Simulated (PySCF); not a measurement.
# C₃H₇F₂Si₂ (SMILES C=C([SiH][SiH3])C(F)F) (doublet): what the fields show

```xyz
14

C    -1.8913   -1.2923   -0.8016
C    -0.9420   -0.4841   -0.3031
Si    0.7153   -0.1140   -1.0634
Si    2.3692    0.9099    0.1377
C    -1.2213    0.2535    0.9656
F    -0.3376   -0.1024    1.9460
F    -1.0443    1.5972    0.8089
H    -1.7248   -1.8438   -1.7092
H    -2.8458   -1.4266   -0.3191
H     0.8623   -1.0703   -2.1662
H     1.9680    2.2734    0.4940
H     2.7826    0.2189    1.3643
H     3.5426    0.9827   -0.7439
H    -2.2338    0.0974    1.3678
```

Geometry: GFN2-xTB.

These are results of UKS B3LYP, pcH-1 on C F H Si, non-relativistic, mean-field spin-orbit, GIAO (PySCF 2.14.0, density-fitted response routines), not measurements.

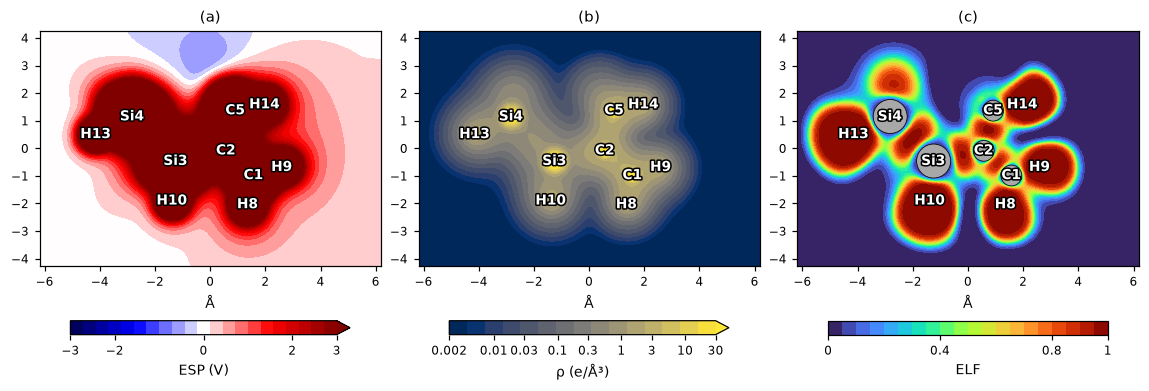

Figure 1. (a) molecular electrostatic potential; (b) total electron density; (c) electron localisation function on the plane of atoms C2, C5 and H14. Grey discs cover the atomic cores in the ELF map.

Read the bonding off the picture.

Answer. The plane passes through C, Si and H nuclei.
C–C (1.34 Å): ρ at the midpoint is about 2.3 e/Å³; the ELF peaks at about 0.95 between the atoms (a multiple bond).
C–Si (1.86 Å): the density is about 0.94 e/Å³ at the midpoint; the ELF peaks at about 0.95 between the atoms: a covalent bond.
Si–Si (2.29 Å): the density is about 0.67 e/Å³ at the midpoint; the ELF peaks at about 1 between the atoms (localised, covalent bonding).
C–H (1.08 Å): ρ is about 2.1 e/Å³ halfway; the ELF climbs to about 1 towards the hydrogen, as it does in any bond to H: a covalent bond by its length.
C–C (1.49 Å): ρ at the midpoint is about 1.8 e/Å³; the ELF peaks at about 0.95 between the atoms, as expected for localised, covalent bonding.
In this plane, outside the dense part of the molecule, the potential is most negative (−0.7 V) near F6, which lies off the plane.

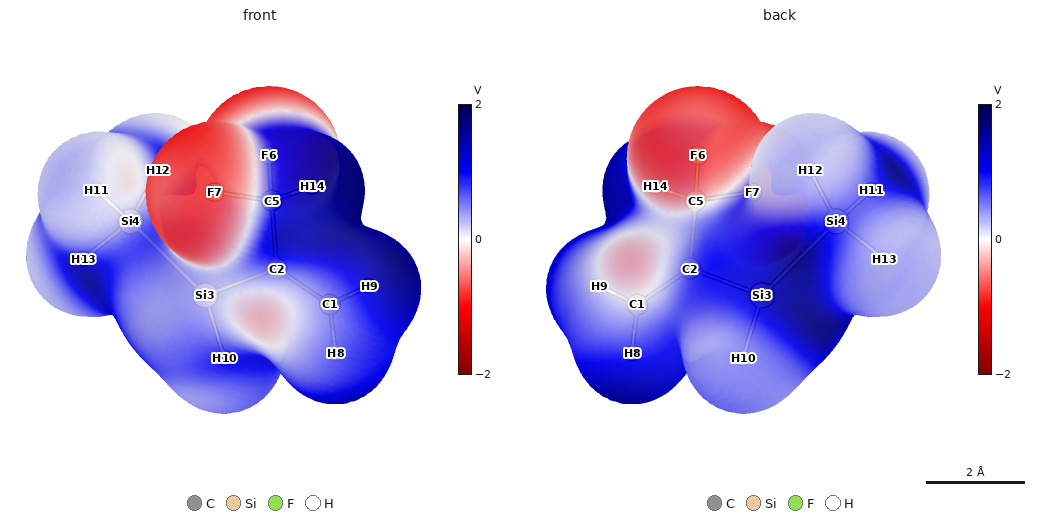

Figure 2. The electrostatic potential painted on the density surface at 0.004 e/bohr³, seen from the front and from behind; red is negative and blue positive.

Which sites attract a positive test charge, and which a negative one?

Answer. A positive charge is drawn to the negative regions and a negative charge to the positive ones. The most negative region (about −0.9 V, or −21 kcal/mol for a unit charge) lies over F6 and F7, the most positive (about +1.8 V, or +42 kcal/mol for a unit charge) over H9 and H14.

The PySCF run behind this (14 atoms in its input) took 64 s of wall time on one thread of Arm Neoverse V2, with a peak memory of 1 GiB. The host was shared, so the time is rough.
